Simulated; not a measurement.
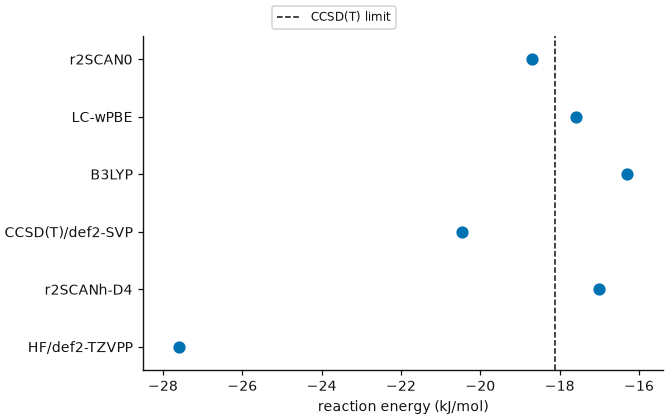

Electronic reaction energy of CH₅GaO (C[O][GaH2]) + SiH₄O (O[SiH3]) → GaSiH₅O ([SiH3][O][GaH2]) + CH₄O (CO) (SMILES in brackets) at several levels (functionals in def2-TZVPP unless a basis is named), isolated molecules at PBE0-D4 triple-zeta geometries, minima by their frequencies, no zero-point or thermal terms. The line is frozen-core CCSD(T) at the basis limit (MP2 extrapolated from triple and quadruple zeta, plus CCSD(T) less MP2 in a smaller set). No dispersion term is added to r2SCAN0, LC-wPBE and B3LYP. The distance of CCSD(T)/def2-SVP to the limit includes basis error.

Question: Which level comes closest to the line (CCSD(T) limit), and which misses most?

Answer: Closest LC-wPBE (−17.6 kJ/mol), against −18.1 kJ/mol; farthest HF/def2-TZVPP (−27.6 kJ/mol).

Question: What range do the values span, the line included?

Answer: From −27.6 kJ/mol (HF/def2-TZVPP) to −16.3 kJ/mol (B3LYP).

Caveats: no scalar relativity up to krypton; outer-core shells are correlated without core-valence functions, which makes the correlated values less sure.
